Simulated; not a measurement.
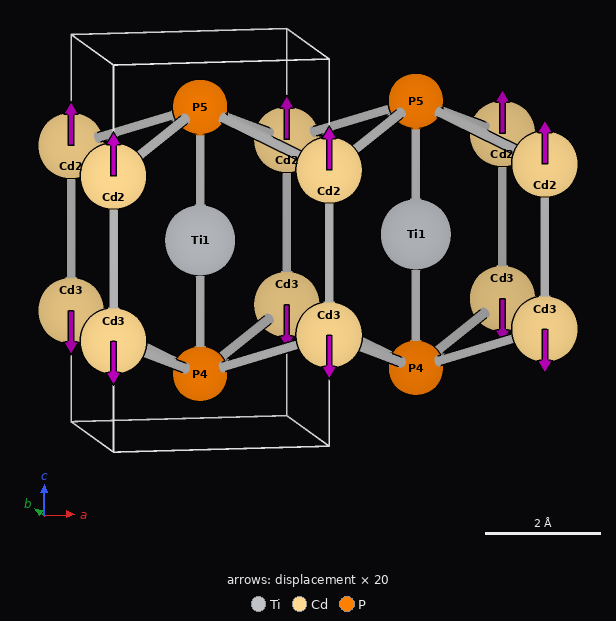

A relaxation of a crystal of TiCd₂P₂ (a generated structure, set up in P4/mmm). The starting structure is drawn; purple arrows show the displacements (the part carried along by the change of the cell is left out), magnified 20 times.

A ball-and-stick model of the cell of the calculation, repeated 2 × 1 × 1 with one cell outlined, seen slightly off an axis.

These are results of an electronic-structure code, DFT PBE, scalar-relativistic, plane waves, PAW; settings changed, not measurements.

The input:
```yaml
crystal:
  lattice:
    - [3.8310394434, 0.0, 0.0]
    - [0.0, 3.8310394434, 0.0]
    - [0.0, 0.0, 6.8141291669]
  atoms:
    - { symbol: Ti, position: [0.5, 0.5, 0.5], spin: 0.94 }
    - { symbol: Cd, position: [0.0, 0.0, 0.7131488067] }
    - { symbol: Cd, position: [0.0, 0.0, 0.2868511933] }
    - { symbol: P, position: [0.5, 0.5, 0.1552552625] }
    - { symbol: P, position: [0.5, 0.5, 0.8447447375] }
basis:
  ecutwfc: 420
kpoints:
  mp_grid: { grid: [10, 10, 6] }
hamiltonian:
  xc: pbe
scf:
  occupations: { method: gaussian, width: 0.1 }
  n_extra_bands: 8
output:
  forces: true
  eigenvalues: true
  stress: true
magnetization:
  spin_polarized: true
relax:
  adjacent_minimum: "off"
  f_tol: 0.01
  max_steps: 80
  cell: { stress_tol: 0.05 }
```

Command:
```bash
dft run input.yaml --threads 1 --pin off --max-ram 2048MiB --backend cpu --events-out ev --progress --plain --runs-dir out
```

What happened in the run?

The energy falls by 8.1 meV per cell of the calculation in 3 accepted moves (4 points after the start). The largest force component goes from 0.16 to 0.0061 eV/Å. The pressure goes from −0.50 to 0.00 GPa. At 1 point the geometry stayed and the basis and grid were re-selected for the new cell (energy shift of 0.2 meV per cell of the calculation at most each time). The largest moves relative to the cell, 0.040 Å, are those of Cd2 and Cd3. Cd2 goes along +c. P and Ti stay in place. Cell: a = b 3.831 → 3.825 Å (−0.1 %), c 6.814 → 6.778 Å (−0.5 %). Volume −0.8 %. Some distances before and after: Cd2–Cd3 2.905 → 2.969 Å, Cd2–P5 2.854 → 2.836 Å, Ti1–P4 2.349 → 2.336 Å, P4–P5 2.116 → 2.105 Å. The space group stays P4/mmm (No. 123). The program noted that the starting moments weren't kept.

The run behind this (5 atoms in its input) took 2 min of wall time on one thread of Intel Xeon 6975P-C (Granite Rapids), with a peak memory of 0.77 GiB. The host was shared, so the time is rough. The program was a development build.
